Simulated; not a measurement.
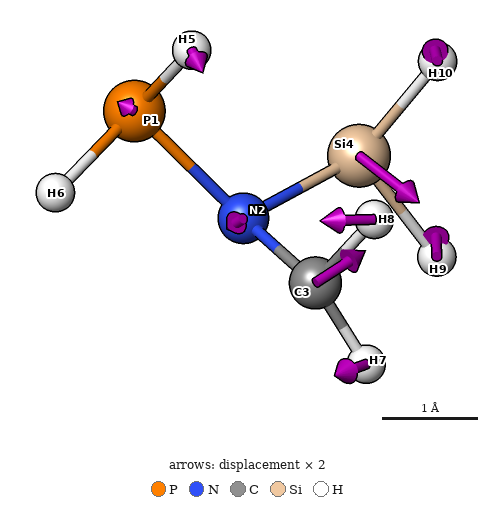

This is a relaxation of CH₆NPSi. The starting structure is drawn; purple arrows show the displacements, 2 times their true length. The two geometries are superimposed by the best rigid fit.

Style: ball-and-stick. Shown at a tilt.

The run prepares the start of a later molecular dynamics calculation, from a guessed geometry.

All numbers below come from an electronic-structure code, RKS PBE0/STO-3G.

The input:
```yaml
crystal:
  periodic: [false, false, false]
  atoms:
    - { symbol: P, position_ang: [0.2399, 1.7019, -0.6918] }
    - { symbol: "N", position_ang: [-0.2525, 0.1171, -0.6246] }
    - { symbol: C, position_ang: [-0.9937, -0.3853, 0.4719] }
    - { symbol: Si, position_ang: [1.0431, -0.9414, -0.6442] }
    - { symbol: H, position_ang: [0.5787, 1.9486, 0.627] }
    - { symbol: H, position_ang: [-1.0935, 2.3403, -0.5522] }
    - { symbol: H, position_ang: [-1.4641, -1.3226, 0.3403] }
    - { symbol: H, position_ang: [-0.4718, -0.3066, 1.4677] }
    - { symbol: H, position_ang: [0.5942, -2.3305, -0.9276] }
    - { symbol: H, position_ang: [1.9028, -0.8727, 0.5365] }
basis:
  gaussian: { orbitals: STO-3G }
hamiltonian:
  xc: pbe0
relax:
  f_tol: 0.02
  max_steps: 40
scf:
  lower_state_search: "off"
output:
  orbitals: {}
```

Launched with:
```bash
dft run input.yaml --threads 1 --pin off --max-ram 2048MiB --backend cpu --events-out ev --progress --plain --runs-dir out
```

Question: Describe the change and its energy.

Answer: The energy falls by 77.7 kcal/mol in 9 accepted moves (11 points after the start). The largest force component goes from 4.6 to 0.014 eV/Å. The line search rejected the trial steps at points 7, 9 of the run, counted from 0. The largest move after the best rigid fit is that of Si4, 0.49 Å. By element the largest moves are Si 0.49 Å, C 0.36 Å, H 0.33 Å, N 0.17 Å, P 0.13 Å. Among the contacts that change: C3–Si4 2.388 → 1.821 Å, P1–Si4 2.763 → 3.107 Å, P1–N2 1.661 → 1.795 Å, N2–C3 1.416 → 1.532 Å. New bonds form, among them: C3–Si4 (2.39 → 1.82 Å). Bond angles that change, for instance: C3–N2–Si4 101.0° → 66.2°, P1–N2–Si4 111.9° → 120.6°, N2–Si4–H10 114.6° → 120.7°.

Limits of the set-up: STO-3G is a minimal basis, so the numbers are rough.

Timing: the PBE0/STO-3G relaxation behind this (10 atoms in its input) took 25 s of wall time on one thread of Intel Xeon Platinum 8259CL (Skylake/Cascade Lake), with a peak memory of 0.15 GiB. The host was shared, so the time is rough. The program was a development build.
